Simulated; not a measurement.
# Relaxing 97GeO₂–3Na₂O (mol %) glass with density-functional theory

A 97GeO₂–3Na₂O (mol %) glass at 3.66 g/cm³. 93 atoms were melted at 4000 K with the pair potential of Pedone and co-workers (2006) and cooled to 300 K at 60 K/ps. After that the atoms were relaxed with PBE in the fixed cell. At this density PBE finds a pressure of −2.3 GPa: the cell would rather shrink. The plots compare the cell that the potential left with the relaxed one, as smoothed shares.

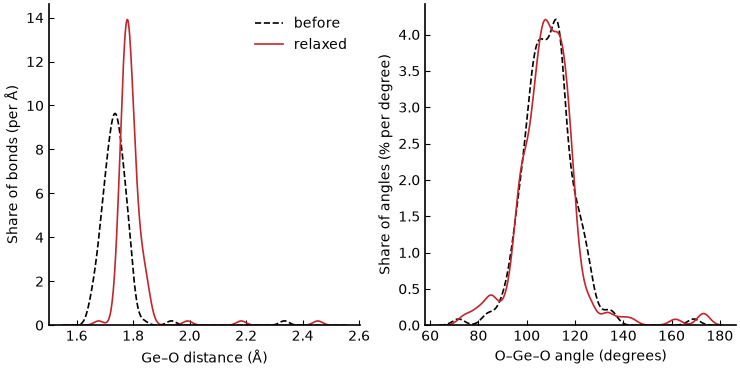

The mean Ge–O bond goes from 1.739 to 1.796 Å. The O–Ge–O angles average 109.1° before and 108.9° after, with standard deviations of 10.5° and 12.8°. The relaxation frees 131 meV per atom; the start was a snapshot at 300 K, so about 39 meV of it is heat, and part of the first spread is thermal motion. Two of the 30 Ge atoms end with another number of O neighbours.

Values given without a source come from calculations.

Measured cost of the runs behind these results (PBE, Na2Ge30O61, 93 atoms, k-mesh 1×1×1, cutoff 420 eV), all on 4 threads of Intel Xeon Platinum 8488C (Sapphire Rapids), shared host:

| run | wall time |
| --- | --- |
| SCF | 26 s |
| relaxation of atoms | 5.8 min |
